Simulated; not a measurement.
# Simulated STM of V(110)-(2x2)-As, longbridge site, part 2 of 3

Aim: Tersoff-Hamann images and vacuum spectra of V(110)-(2x2)-As, longbridge site.

Plane-wave DFT, r2SCAN, built-in PAW (the session's first sound run).

So far, work function, upper face (eV): step 2 (relaxing the slab) 5.30.

**3. Band densities for the images**

This step: plane-wave DFT, r2SCAN, built-in PAW; Tersoff-Hamann images.

In the Tersoff-Hamann model the current follows the density of the states between the Fermi level and the bias, at the tip's place. That density is a faint tail, so the mesh is dense, empty bands are added and converged tightly, and narrow windows give the spectrum.

input.yaml reads:

```yaml
crystal:
  lattice:
    - [5.2307934389, 0.0, 0.0]
    - [1.743597813, 4.9316393488, 0.0]
    - [0.0, 0.0, 25.7332385286]
  atoms:
    - { symbol: V, position: [0.0, 0.0, 0.3303120977] }
    - { symbol: V, position: [0.0, 0.5, 0.3303120977] }
    - { symbol: V, position: [0.5, 0.0, 0.3303120977] }
    - { symbol: V, position: [0.5, 0.5, 0.3303120977] }
    - { symbol: V, position: [0.25, 0.25, 0.4132966967] }
    - { symbol: V, position: [0.25, 0.75, 0.4132966967] }
    - { symbol: V, position: [0.75, 0.25, 0.4132966967] }
    - { symbol: V, position: [0.75, 0.75, 0.4132966967] }
    - { symbol: V, position: [0.0, 0.0, 0.4929543745] }
    - { symbol: V, position: [0.0, 0.5, 0.4937758185] }
    - { symbol: V, position: [0.5, 0.0, 0.4937758185] }
    - { symbol: V, position: [0.5, 0.5, 0.4919024081] }
    - { symbol: V, position: [0.2406507195, 0.2406507195, 0.5734283765] }
    - { symbol: V, position: [0.2630436731, 0.7369563269, 0.5689304957] }
    - { symbol: V, position: [0.7369563269, 0.2630436731, 0.5689304957] }
    - { symbol: V, position: [0.7593492805, 0.7593492805, 0.5734283765] }
    - { symbol: As, position: [0.0, 0.0, 0.6396416885] }
kpoints:
  mp_grid: { grid: [12, 12, 1] }
hamiltonian:
  xc: r2scan
scf:
  occupations: { method: fermi_dirac, width: 0.05 }
  convergence: { dr2_threshold: 1.0e-09 }
  n_extra_bands: 33
efield:
  axis: 3
  dipole_correction: true
  ramp_position: 0.97
  ramp_width: 0.06
output:
  band_densities:
    - { e_range: [-0.2, 0] }
    - { e_range: [-0.7, 0] }
    - { e_range: [-1.5, 0] }
    - { e_range: [0, 0.2] }
    - { e_range: [0, 0.7] }
    - { e_range: [0, 1.5] }
    - { e_range: [-2.0, -1.8] }
    - { e_range: [-1.8, -1.6] }
    - { e_range: [-1.6, -1.4] }
    - { e_range: [-1.4, -1.2] }
    - { e_range: [-1.2, -1.0] }
    - { e_range: [-1.0, -0.8] }
    - { e_range: [-0.8, -0.6] }
    - { e_range: [-0.6, -0.4] }
    - { e_range: [-0.4, -0.2] }
    - { e_range: [0.2, 0.4] }
    - { e_range: [0.4, 0.6] }
    - { e_range: [0.6, 0.8] }
    - { e_range: [0.8, 1.0] }
    - { e_range: [1.0, 1.2] }
    - { e_range: [1.2, 1.4] }
    - { e_range: [1.4, 1.6] }
    - { e_range: [1.6, 1.8] }
    - { e_range: [1.8, 2.0] }
  band_residual_tolerance: 0.0001
  dos: { projected: true, e_range: [-5, 4] }
  write_potential: true
  write_density: true
  volumetric_format: npy
```

Command:

```console
$ dft run input.yaml --threads 4 --pin off --max-ram 12288MiB --backend cpu --events-out ev --progress --plain --runs-dir out
```

Numbers of over 12 decimals in the logs are rounded to 6 here.

Output:

```text
[...]
Crystal: 17 atoms, lattice volume = 663.825 Å³
Basis set: ecut = 500 eV, 16809 PW (Γ), exchange–correlation on 160×160×768 points (64 copies of the dense FFT grid, shifted against one another)
Bands: 145, of which v1, the nominal top of the filled ones, is band 112 counted from 1 (111 counted from 0)
Symmetry: 4 space group operations
[...]
k-points: 43 of 144
[...]
SCF iter   1: F=—  HF=-51530.948304 eV  |F-HF|=—  |Δ(HF+E_count)|=         —  Δρ=1.34e-2  dr2=3.48e0  dr2_τ=3.34e-1  ethr=1.77e-3  p=-0.049 e·Å  D=-1.34e-2 V/Å  ΔV_dip=0.34 eV  dr2_dipole=2.29e-2  V_vac-E_F(+/−)=5.12/4.78 eV  ⟨swp⟩=9.0  Hψ=26881  notcnv=0  defer=185
[...]
SCF iter  12: F=-51531.212285 eV  HF=-51531.212285 eV  |F-HF|=1.60e-9  |Δ(HF+E_count)|=   4.29e-9  Δρ=2.87e-7  dr2=7.14e-10  dr2_τ=3.30e-11  ethr=1.00e-12  p=-0.048 e·Å  D=-1.31e-2 V/Å  ΔV_dip=0.34 eV  dr2_dipole=4.99e-11  V_vac-E_F(+/−)=5.30/4.96 eV  ⟨swp⟩=17.3  Hψ=27667  notcnv=0
SCF 1 converged in 12 iterations: F = -51531.212285 eV  dr2 = 7.14e-10
[...]
NSCF: frozen V_eff on 17 k-points
[...]
SCF converged after 12 iterations
Free energy (F): -51531.212285 eV
[...]
Internal energy: -51531.007621 eV  (E = F + TS)
E sigma→0 (E₀):  -51531.109953 eV
Entropy (-TS):   -0.204664 eV (-12.039 meV/atom)
Fermi energy:    2.493010 eV
Dipole field:    D = -0.013104 V/Å  (p = -0.048071 e·Å, saw-weighted, corrected)
Work function:   Φ+ = 5.3018 eV   Φ− = 4.9646 eV
[...]
--- Band table (eV; the first three rows and the last of 43) ---
  k-point 0: bands = [... 108 lower, 2.7214, 2.8230, 2.8465, 2.8675, 2.9728, 2.9984, 3.1457, 3.5334, ... 29 higher]
  k-point 1: bands = [... 108 lower, 2.6506, 2.7412, 2.8033, 2.8651, 2.9445, 3.0284, 3.1247, 3.4083, ... 29 higher]
  k-point 2: bands = [... 108 lower, 2.5138, 2.5595, 2.6719, 2.8022, 2.8429, 3.0107, 3.1154, 3.2017, ... 29 higher]
  k-point 42: bands = [... 108 lower, 2.4338, 2.5868, 2.6626, 2.7482, 2.8055, 2.8076, 2.8347, 2.8937, ... 29 higher]
--- Band densities, each state counted as filled ---
  window                                       electrons  max residual (eV)  cut levels
  e_range: [-0.2, 0]                            5.569444             4.0e-6           0
  e_range: [-0.7, 0]                           21.833333             4.0e-6           0
  e_range: [-1.5, 0]                           44.458333             4.0e-6           0
  e_range: [0, 0.2]                             4.944444             4.5e-5           0
  e_range: [0, 0.7]                            12.944444             4.8e-5           0
  e_range: [0, 1.5]                            24.666667             4.8e-5           0
  e_range: [-2, -1.8]                           3.250000             1.8e-6           0
  e_range: [-1.8, -1.6]                         2.555556             1.7e-6           0
  e_range: [-1.6, -1.4]                         3.236111             2.1e-6           0
  e_range: [-1.4, -1.2]                         4.763889             2.2e-6           0
  e_range: [-1.2, -1]                           7.013889             2.0e-6           0
  e_range: [-1, -0.8]                           6.513889             1.9e-6           0
  e_range: [-0.8, -0.6]                         6.027778             2.2e-6           0
  e_range: [-0.6, -0.4]                         5.986111             2.5e-6           0
  e_range: [-0.4, -0.2]                         7.166667             2.4e-6           0
  e_range: [0.2, 0.4]                           3.819444             4.7e-5           0
  e_range: [0.4, 0.6]                           3.111111             4.8e-5           0
  e_range: [0.6, 0.8]                           2.458333             3.7e-5           0
  e_range: [0.8, 1]                             2.666667             4.7e-5           0
  e_range: [1, 1.2]                             2.291667             3.4e-5           0
  e_range: [1.2, 1.4]                           3.138889             4.0e-5           0
  e_range: [1.4, 1.6]                           4.319444             3.5e-5           0
  e_range: [1.6, 1.8]                           4.750000             2.8e-5           0
  e_range: [1.8, 2]                             5.027778             3.5e-5           0
```

Run time: 4.9 min. Hardware: 4 threads of Intel Xeon Platinum 8488C (Sapphire Rapids), shared host; peak memory 7.4 GiB.

In the SCF lines HF is the Harris–Foulkes energy and dr2 the Hartree energy of the density residual, in eV; the loop may stop once dr2 is under the threshold and the program's other checks hold. Hψ counts applications of the Hamiltonian.

This step gave:

```yaml
energy_at_zero_smearing: -51531.1100 eV
work_function_upper_face: 5.302 eV
work_function_lower_face: 4.965 eV
dipole_along_the_normal: -0.04807 e·Å
decay_constant_at_minus_0p2_v: 1.313 Å⁻¹
decay_constant_at_minus_0p7_v: 1.337 Å⁻¹
decay_constant_at_minus_1p5_v: 1.373 Å⁻¹
decay_constant_at_plus_0p2_v: 1.269 Å⁻¹
decay_constant_at_plus_0p7_v: 1.269 Å⁻¹
decay_constant_at_plus_1p5_v: 1.234 Å⁻¹
step_between_the_vacuum_levels: 0.3372 eV
```

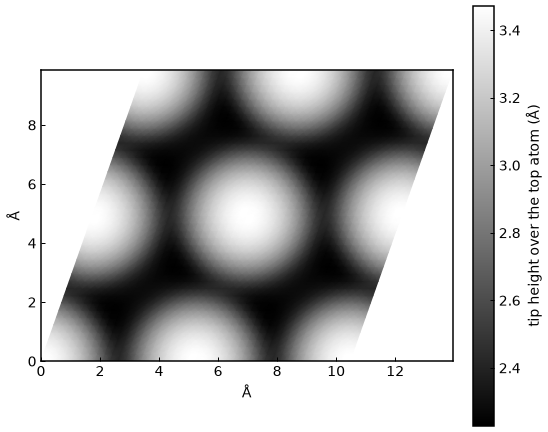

Tip height over the top atom over a1 and a2. Constant current at the density 1.085e-05 e/Å^3, sample bias +0.2 V. The cell is repeated, with its origin at the lower left corner.

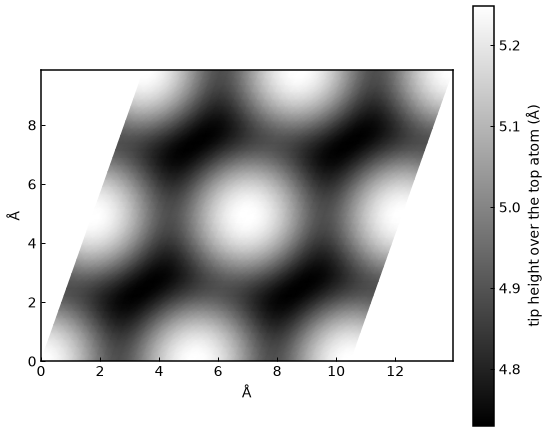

Tip height over the top atom over a1 and a2. Constant current at the density 1.607e-07 e/Å^3, sample bias +0.7 V. The cell is repeated, with its origin at the lower left corner.

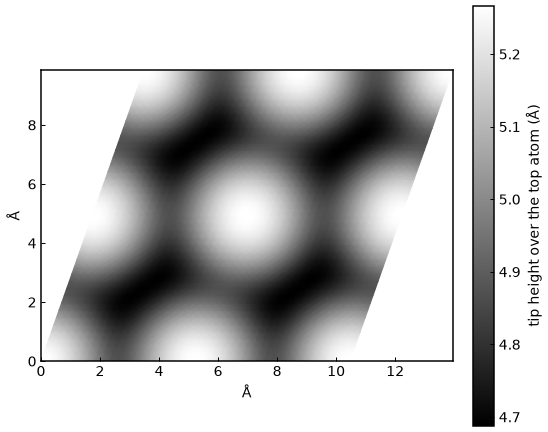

Tip height over the top atom over a1 and a2. Constant current at the density 1.394e-07 e/Å^3, sample bias -0.7 V. The cell is repeated, with its origin at the lower left corner.

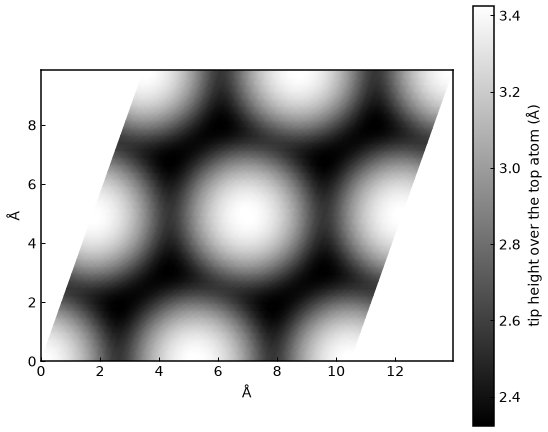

Tip height over the top atom over a1 and a2. Constant current at the density 7.605e-05 e/Å^3, sample bias -1.5 V. The cell is repeated, with its origin at the lower left corner.

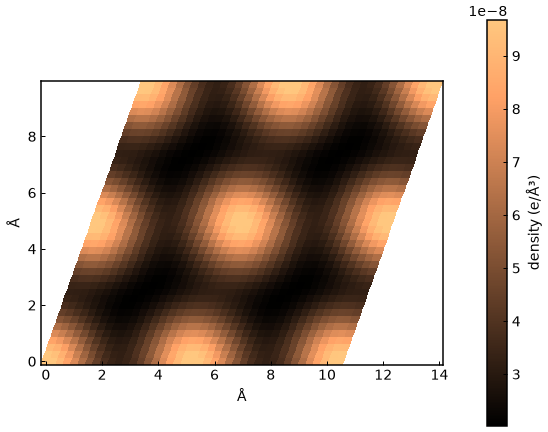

Density over a1 and a2. Constant height 5 Å over the top atom, sample bias -0.2 V. The cell is repeated, with its origin at the lower left corner.

Table of local density of states 4 A over the top atom by energy, zero at the Fermi level; values in e/(Å³ eV):

| energy (eV) | mean over the cell | over As (atom 17) | over V (atom 13) |
| --- | --- | --- | --- |
| -1.90 | 1.6e-6 | 5.0e-6 | 9.6e-7 |
| -1.70 | 1.3e-6 | 3.4e-6 | 6.7e-7 |
| -1.50 | 3.5e-6 | 9.8e-6 | 2.0e-6 |
| -1.30 | 4.6e-6 | 1.3e-5 | 3.2e-6 |
| -1.10 | 3.3e-6 | 9.8e-6 | 1.9e-6 |
| -0.90 | 2.6e-6 | 7.7e-6 | 1.7e-6 |
| -0.70 | 2.5e-6 | 7.5e-6 | 1.6e-6 |
| -0.50 | 3.1e-6 | 7.6e-6 | 2.3e-6 |
| -0.30 | 2.6e-6 | 8.1e-6 | 1.7e-6 |
| -0.10 | 3.1e-6 | 8.6e-6 | 2.1e-6 |
| 0.10 | 4.2e-6 | 1.2e-5 | 2.7e-6 |
| 0.30 | 3.2e-6 | 8.7e-6 | 2.2e-6 |
| 0.50 | 1.6e-6 | 3.4e-6 | 1.3e-6 |
| 0.70 | 2.4e-6 | 6.3e-6 | 2.1e-6 |
| 0.90 | 2.9e-6 | 8.9e-6 | 2.0e-6 |
| 1.10 | 2.8e-6 | 8.7e-6 | 1.9e-6 |
| 1.30 | 5.0e-6 | 1.4e-5 | 3.3e-6 |
| 1.50 | 5.9e-6 | 1.7e-5 | 4.1e-6 |
| 1.70 | 5.9e-6 | 1.5e-5 | 4.3e-6 |
| 1.90 | 5.5e-6 | 1.3e-5 | 4.1e-6 |

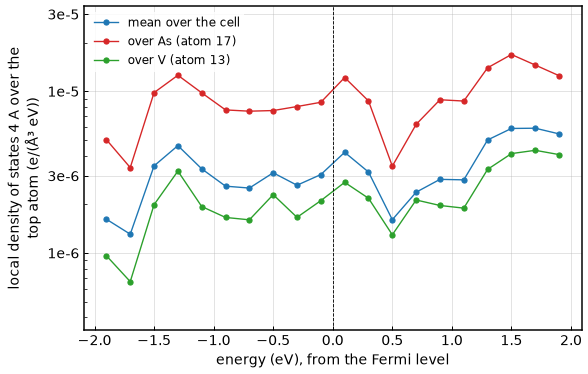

Local density of states 4 A over the top atom, plotted against energy.

States from -0.7 to 0 eV. Table of planar mean of the window's density by height over the top atom:

```csv
height over the top atom (Å),planar mean of the window's density (e/Å³)
1.50,0.00148
1.75,8.0e-4
2.00,4.2e-4
2.25,2.2e-4
2.50,1.1e-4
2.75,5.7e-5
3.00,2.9e-5
3.25,1.5e-5
3.50,7.6e-6
3.75,3.9e-6
4.00,2.0e-6
4.25,1.0e-6
4.50,5.2e-7
4.75,2.7e-7
5.00,1.4e-7
5.25,7.2e-8
5.50,3.7e-8
5.75,1.9e-8
6.00,1.0e-8
6.25,5.3e-9
6.50,2.7e-9
6.75,1.4e-9
7.00,7.5e-10
7.25,4.0e-10
```

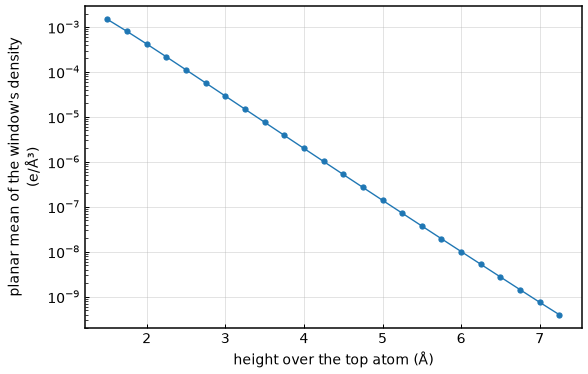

Planar mean of the window's density against height over the top atom.

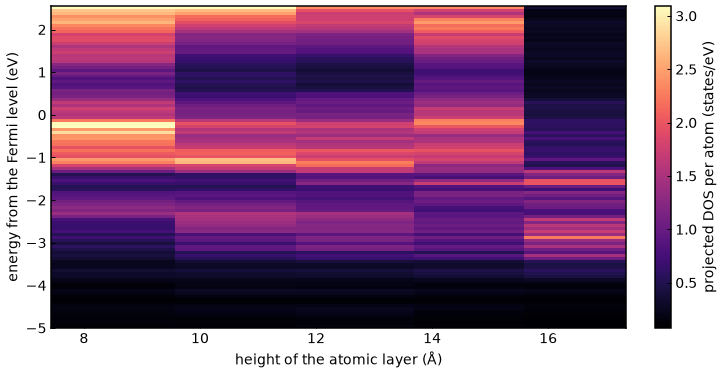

Projected DOS per atom over height of the atomic layer and energy from the Fermi level. Layers: V4 V4 V4 V4 As from below.

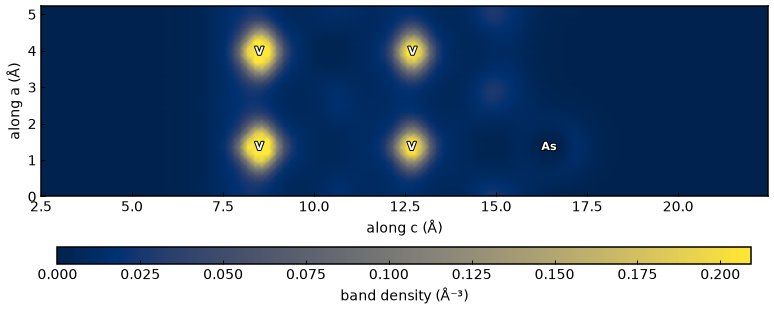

Band density in the ca plane at fractional y = 0.000, with atoms of V and As within 0.2 Å of it. The map starts off the cell's origin, so that atoms lie inside it. The far vacuum is left out of the map.

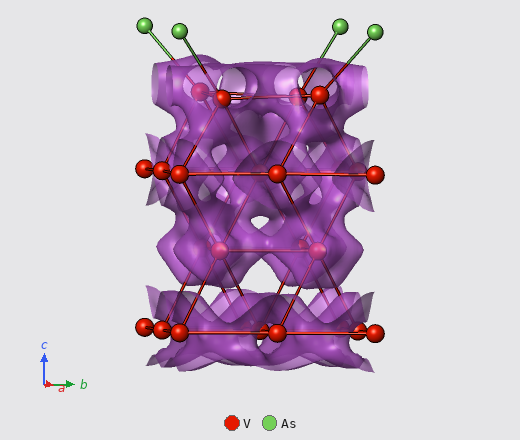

Surface of band density = 0.016 Å⁻³, which holds about 70 % of the integral of its size.

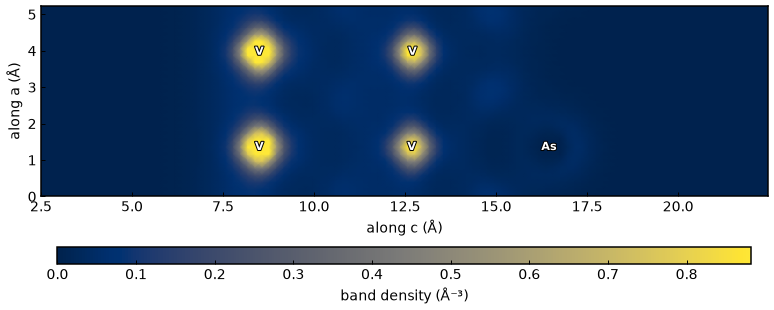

Band density in the ca plane at fractional y = 0.000, with atoms of V and As within 0.2 Å of it. The map starts off the cell's origin, so that atoms lie inside it. The far vacuum is left out of the map.

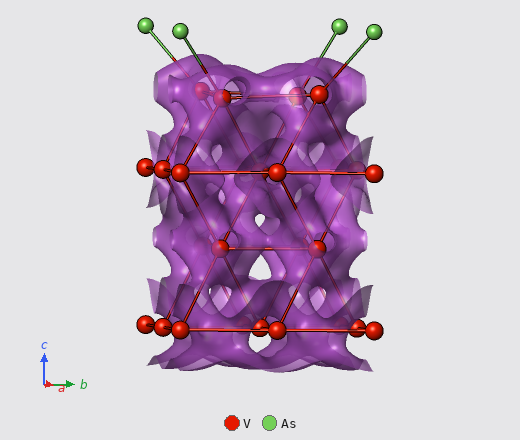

Surface of band density = 0.059 Å⁻³, which holds about 70 % of the integral of its size.

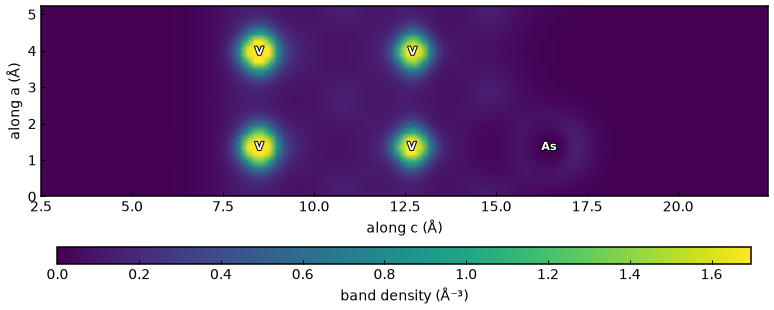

Band density in the ca plane at fractional y = 0.000, with atoms of V and As within 0.2 Å of it. The map starts off the cell's origin, so that atoms lie inside it. The far vacuum is left out of the map.

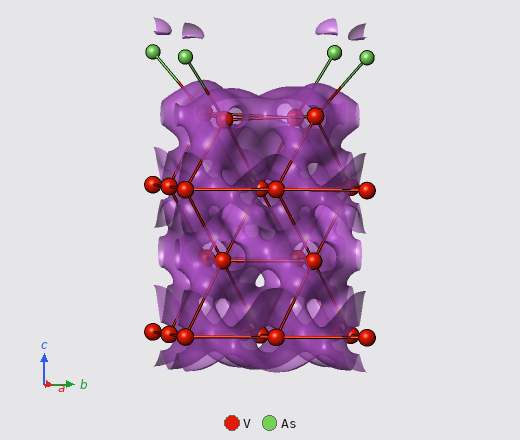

Surface of band density = 0.12 Å⁻³, which holds about 70 % of the integral of its size.

By hand: a state at energy E under a flat barrier decays with κ = 0.512 √(barrier in eV) Å⁻¹. For the window at +0.2 V the mean barrier is 5.30 − (+0.10) = 5.20 eV, so κ = 1.17 Å⁻¹ for states at the zone centre; the fit gives 1.27 Å⁻¹. It is larger, as for states with momentum along the surface, which decay faster.

Over the biases and setpoints the corrugation runs from 0.52 to 1.3 Å.

(Continued in part 3 of 3.)

[Logs are printed without paths, hosts, clocks, repeated set-up lines and the standing remarks that a program may print on its own settings, such as how far it seeks lower states.]

[Hosts, paths, dates, database ids (printed as entryN), source tags and the programs' standing remarks are cut or masked in the printed files.]
